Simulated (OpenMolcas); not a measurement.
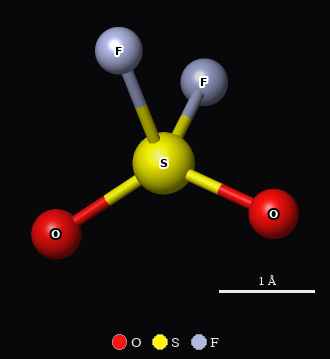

Figure 1. The input geometry (ball-and-stick view, seen at a tilt). Bond lengths as drawn: F–S 1.54 Å and O–S 1.40 Å.

## Excited-state calculation of SO$_{2}$F$_{2}$ (part 1 of 2)

SO$_{2}$F$_{2}$, multiplicity 3, computed with CASPT2/ANO-S-VDZP (OpenMolcas 26.06).

The geometry is that of the parent species in another charge or spin state. The geometry comes from this level: PBE0-D4/def2-TZVP.

### Input file
```
&GATEWAY
Coord
5
angstrom
O       -0.388200      -0.151100       1.421700
S        0.070900      -0.096900       0.095900
O        1.129600      -0.862200      -0.418700
F       -1.140900      -0.267600      -0.837400
F        0.328600       1.377800      -0.261400
Basis=ANO-S-VDZP
Group=NoSym
RICD
&SEWARD
&RASSCF
FileOrb=$CurrDir/step2.RasOrb
Spin=3
Nactel=8 0 0
Inactive=21
Ras2=8
OrbListing=Nothing
&CASPT2
Imaginary=0.2
&RASSI
NrOfJobIphs=1 all
IphNames
JOBMIX
EJob
```

Hardware: 1 thread of Arm Neoverse V1, 24 GiB of memory available, shared host.

Launch command:
```bash
export MOLCAS_MEM=1860
pymolcas step4.input > step4.log
```

### Output
```
--- Start Module: gateway ---

                                              &GATEWAY

                       available to each process: 1.9 GB of memory, 1 thread

++    Symmetry information:
      ---------------------

                    Character Table for C1

                             E
                    a        1  x, y, xy, Rz, z, xz, Ry, yz, Rx, I
--

++    Basis set information:
      ----------------------

      Basis set label: O.ANO-S...3S2P1D.

      Electronic valence basis set:
      ------------------
      Associated Effective Charge   8.000000 au
      Associated Actual Charge      8.000000 au
      Nuclear Model: Point charge

      Shell  nPrim  nBasis  Cartesian Spherical Contaminant
         s      10       3        X
         p       6       2        X
         d       3       1                 X

      Basis set label: S.ANO-S...4S3P1D.

      Electronic valence basis set:
      ------------------
      Associated Effective Charge  16.000000 au
      Associated Actual Charge     16.000000 au
      Nuclear Model: Point charge

      Shell  nPrim  nBasis  Cartesian Spherical Contaminant
         s      13       4        X
         p      10       3        X
         d       4       1                 X

      Basis set label: O.ANO-S...3S2P1D.

      Electronic valence basis set:
      ------------------
      Associated Effective Charge   8.000000 au
      Associated Actual Charge      8.000000 au
      Nuclear Model: Point charge

      Shell  nPrim  nBasis  Cartesian Spherical Contaminant
         s      10       3        X
         p       6       2        X
         d       3       1                 X

      Basis set label: F.ANO-S...3S2P1D.

      Electronic valence basis set:
      ------------------
      Associated Effective Charge   9.000000 au
      Associated Actual Charge      9.000000 au
      Nuclear Model: Point charge

      Shell  nPrim  nBasis  Cartesian Spherical Contaminant
         s      10       3        X
         p       6       2        X
         d       3       1                 X
--

++    Molecular structure info:
      -------------------------

                    ************************************************
                    **** Cartesian Coordinates / bohr, angstrom ****
                    ************************************************

     Center  Label                x              y              z                     x              y              z
        1      O1              -0.733592      -0.285538       2.686624             -0.388200      -0.151100       1.421700
        2      S2               0.133982      -0.183114       0.181225              0.070900      -0.096900       0.095900
        3      O3               2.134635      -1.629322      -0.791228              1.129600      -0.862200      -0.418700
        4      F4              -2.155989      -0.505691      -1.582457             -1.140900      -0.267600      -0.837400
        5      F5               0.620964       2.603665      -0.493974              0.328600       1.377800      -0.261400

                    ***************************************
                    *    InterNuclear Distances / bohr    *
                    ***************************************

               1 O1            2 S2            3 O3            4 F4            5 F5
    1 O1       0.000000
    2 S2       2.653337        0.000000
    3 O3       4.704034        2.653261        0.000000
    4 F4       4.505189        2.908366        4.505334        0.000000
    5 F5       4.505387        2.908468        4.505301        4.308637        0.000000

                    *******************************************
                    *    InterNuclear Distances / angstrom    *
                    *******************************************

               1 O1            2 S2            3 O3            4 F4            5 F5
    1 O1       0.000000
    2 S2       1.404085        0.000000
    3 O3       2.489267        1.404045        0.000000
    4 F4       2.384043        1.539041        2.384120        0.000000
    5 F5       2.384148        1.539095        2.384102        2.280032        0.000000

                    **************************************
                    *    Valence Bond Angles / degree    *
                    **************************************
                          Atom centers                 Phi
                      1 O1       2 S2       3 O3       124.86
                      1 O1       2 S2       4 F4       108.11
                      1 O1       2 S2       5 F5       108.12
                      3 O3       2 S2       4 F4       108.12
                      3 O3       2 S2       5 F5       108.11
                      4 F4       2 S2       5 F5        95.59
--

            Nuclear Potential Energy            291.83608108 au

--- Stop Module: gateway /rc=_RC_ALL_IS_WELL_ ---

--- Start Module: seward ---

                                              &SEWARD

                       available to each process: 1.9 GB of memory, 1 thread

               SEWARD will generate:
                  Multipole Moment integrals up to order  2
                  Kinetic Energy integrals
                  Nuclear Attraction integrals (point charge)
                  One-Electron Hamiltonian integrals
                  Velocity integrals
                  Orbital angular momentum around ( -0.0242   0.0331  -0.0327 )
                  Velocity quadrupole around ( -0.0242   0.0331  -0.0327 )
                  RI decomposed two-electron repulsion integrals stored Cholesky style
                   - acCD auxiliary basis
                   - CD Threshold:   1.00E-04

                   Integrals are discarded if absolute value <: 1.00E-14
                   Integral cutoff threshold is set to       <: 1.00E-16

            Nuclear Potential Energy            291.83608108 au

      Basis set specifications :
      Symmetry species         a
      Basis functions           74

--- Stop Module: seward /rc=_RC_ALL_IS_WELL_ ---
--- Module seward spent 1 second ---

--- Start Module: rasscf ---

                                              &RASSCF

                       available to each process: 1.9 GB of memory, 1 thread

      Header of the ONEINT file:
      --------------------------

      OrdInt status: non-squared

      Cartesian coordinates in angstrom:
      -----------------------------------------------------
      No.  Label        X            Y            Z
      -----------------------------------------------------
       1   O1        -0.38820000  -0.15110000   1.42170000
       2   S2         0.07090000  -0.09690000   0.09590000
       3   O3         1.12960000  -0.86220000  -0.41870000
       4   F4        -1.14090000  -0.26760000  -0.83740000
       5   F5         0.32860000   1.37780000  -0.26140000
      -----------------------------------------------------
      Nuclear repulsion energy =  291.83608108

++    Wave function specifications:
      -----------------------------

      Number of closed shell electrons          42
      Number of electrons in active shells       8
      Max number of holes in RAS1 space          0
      Max nr of electrons in RAS3 space          0
      Number of inactive orbitals               21
      Number of active orbitals                  8
      Number of secondary orbitals              45
      Spin quantum number                      1.0
      State symmetry                             1
--

++    Orbital specifications:
      -----------------------

      Symmetry species                           1
                                                 a
      Frozen orbitals                            0
      Inactive orbitals                         21
      Active orbitals                            8
      RAS1 orbitals                              0
      RAS2 orbitals                              8
      RAS3 orbitals                              0
      Secondary orbitals                        45
      Deleted orbitals                           0
      Number of basis functions                 74
--

++    CI expansion specifications:
      ----------------------------

      Number of CSFs                          2352
      Number of determinants                  3136
      Number of root(s) required                 1
      Root chosen for geometry opt.              1
      CI root used                               1

      highest root included in the CI            1
      max. size of the explicit Hamiltonian    200
--

++    Optimization specifications:
      ----------------------------

      RASSCF algorithm: LK RI/DF
      Maximum number of macro iterations       200
      Maximum number of SX iterations          100
      Threshold for RASSCF energy            1.000E-08
      Threshold for max MO rotation          1.000E-01
      Threshold for max BLB element          1.000E-04
      Level shift parameter                  5.000E-01
      Make Quasi-Newton update
--

      The MO-coefficients are taken from the file:
      step2.RasOrb
      Title: RASSCF average (pseudo-natural) orbitals

      Total molecular charge    0.00

      ************************************************************************************************************************
      *                                            Wave function control section                                             *
      ************************************************************************************************************************

                                         RASSCF iterations: Energy and convergence statistics
                                         ----------------------------------------------------

          iter iter root      energy       change     param      element    value   shift minimum  type update hh:mm:ss
 Nr of preliminary CI iterations:   6
        1   1   75    1  -745.87749297    0.00E+00  -5.97E-02   21  33 1  3.52E-02*  0.34   0.00    SX    NO    0:00:00
        2   5   19    1  -745.89505768   -1.76E-02*  2.69E-02   12  28 1 -1.59E-02*  0.33   0.00    SX    NO    0:00:00
        3   4   18    1  -745.89874880   -3.69E-03*  2.17E-02   21  33 1  2.00E-02*  0.33   0.00    SX    NO    0:00:00
        4   5   22    1  -745.90268441   -3.94E-03*  1.71E-02   22  44 1 -6.08E-03*  0.32   0.00    SX    NO    0:00:00
        5   4   17    1  -745.90406225   -1.38E-03*  6.44E-02   21  33 1  8.48E-03*  0.32   2.43    QN   YES    0:00:00
        6   6   24    1  -745.90618600   -2.12E-03*  8.61E-03   21  40 1  1.05E-02*  0.32   0.79    QN   YES    0:00:00
        7   4   20    1  -745.90657888   -3.93E-04* -8.00E-03   12  50 1  5.91E-03*  0.32   0.80    QN   YES    0:00:00
        8   4   16    1  -745.90679181   -2.13E-04* -1.12E-02   12  50 1  2.52E-03*  0.32   2.50    LS   YES    0:00:00
        9   5   18    1  -745.90691041   -1.19E-04*  4.83E-03   11  59 1  1.70E-03*  0.32   1.00    QN   YES    0:00:00
       10   4   17    1  -745.90697616   -6.58E-05*  7.17E-03   21  25 1 -9.57E-04*  0.32   1.42    QN   YES    0:00:00
       11   5   16    1  -745.90702451   -4.83E-05*  4.80E-03   21  25 1 -7.68E-04*  0.32   1.26    QN   YES    0:00:00
       12   4   15    1  -745.90704742   -2.29E-05*  9.46E-03   21  25 1 -6.12E-04*  0.32   2.10    QN   YES    0:00:00
       13   5   16    1  -745.90707574   -2.83E-05*  7.55E-03   21  33 1 -8.41E-04*  0.32   1.52    QN   YES    0:00:00
       14   5   15    1  -745.90709688   -2.11E-05* -1.40E-02   21  33 1 -8.01E-04*  0.32   2.01    QN   YES    0:00:00
       15   6   15    1  -745.90712804   -3.12E-05* -1.38E-02   26  50 1  7.67E-04*  0.32   1.50    QN   YES    0:00:00
       16   5   15    1  -745.90715539   -2.73E-05*  1.87E-02   26  33 1  7.47E-04*  0.32   1.63    QN   YES    0:00:00
       17   6   16    1  -745.90718866   -3.33E-05*  2.01E-02   26  33 1  9.45E-04*  0.32   1.48    QN   YES    0:00:00
       18   6   16    1  -745.90722281   -3.41E-05*  2.99E-02   26  33 1  1.04E-03*  0.32   1.83    QN   YES    0:00:00
       19   6   15    1  -745.90727159   -4.88E-05*  3.35E-02   21  33 1  1.23E-03*  0.32   1.68    QN   YES    0:00:00
       20   6   17    1  -745.90732255   -5.10E-05*  3.14E-02   26  33 1  9.96E-04*  0.32   1.88    QN   YES    0:00:00
       21   6   16    1  -745.90737000   -4.74E-05* -2.14E-02   26  33 1  8.08E-04*  0.32   1.54    QN   YES    0:00:00
       22   5   16    1  -745.90740100   -3.10E-05* -1.32E-02   26  33 1  5.87E-04*  0.32   1.45    QN   YES    0:00:00
       23   5   14    1  -745.90741818   -1.72E-05* -7.67E-03   26  44 1  4.65E-04*  0.32   1.39    QN   YES    0:00:00
       24   5   15    1  -745.90742775   -9.56E-06* -7.17E-03   26  44 1  4.62E-04*  0.32   1.60    QN   YES    0:00:00
       25   5   15    1  -745.90743463   -6.88E-06*  3.74E-03   26  44 1  3.31E-04*  0.32   1.54    QN   YES    0:00:00
       26   5   14    1  -745.90743846   -3.83E-06*  3.37E-03   21  28 1 -1.85E-04*  0.32   1.59    QN   YES    0:00:00
       27   5   13    1  -745.90744019   -1.73E-06*  8.71E-04   21  33 1  1.82E-04*  0.32   1.41    QN   YES    0:00:00
       28   4   10    1  -745.90744074   -5.51E-07*  1.00E-03   22  30 1 -5.84E-05   0.32   1.30    QN   YES    0:00:00
       29   4   10    1  -745.90744093   -1.87E-07*  4.00E-04   13  25 1  4.30E-05   0.32   1.37    QN   YES    0:00:00
       30   4    9    1  -745.90744101   -8.26E-08*  3.36E-04   21  40 1  4.53E-05   0.32   1.33    QN   YES    0:00:00
       31   4    9    1  -745.90744106   -4.67E-08*  3.83E-04   21  33 1 -2.96E-05   0.32   1.62    QN   YES    0:00:00
       32   3    9    1  -745.90744109   -3.54E-08*  2.97E-04   21  33 1 -2.46E-05   0.32   1.65    QN   YES    0:00:00
       33   3    7    1  -745.90744111   -1.76E-08*  9.95E-05   16  34 1  1.19E-05   0.32   1.36    QN   YES    0:00:00
       34   1    7    1  -745.90744111   -3.84E-09  -4.15E-04   21  40 1 -9.82E-06   0.32   1.01    QN   YES    0:00:00
      Convergence after 34 iterations
       35   3    7    1  -745.90744111   -1.38E-10  -4.15E-04   18  45 1 -7.20E-06   0.32   1.01    QN   YES    0:00:00

      ************************************************************************************************************************
                                                      Wave function printout:
                       occupation of active orbitals, and spin coupling of open shells (u,d: Spin up or down)
      ************************************************************************************************************************

      Note: transformation to natural orbitals
      has been made, which may change the order of the CSFs.

      printout of CI-coefficients larger than  0.05 for root  1
      energy=    -745.907441
      conf/sym  11111111     Coeff  Weight
             1  222uu000  -0.97268 0.94611
            36  u22du0u0  -0.06660 0.00444
           246  220uu200   0.06635 0.00440
           372  022uu020   0.07897 0.00624

      Natural orbitals and occupation numbers for root  1
      sym 1:   1.954644   1.980168   1.969084   1.005654   1.000021   0.028949   0.041598   0.019881
```

The OpenMolcas run behind this (5 atoms in its input) took 12 s of wall time on one thread of Arm Neoverse V1. The machine was shared with other jobs.
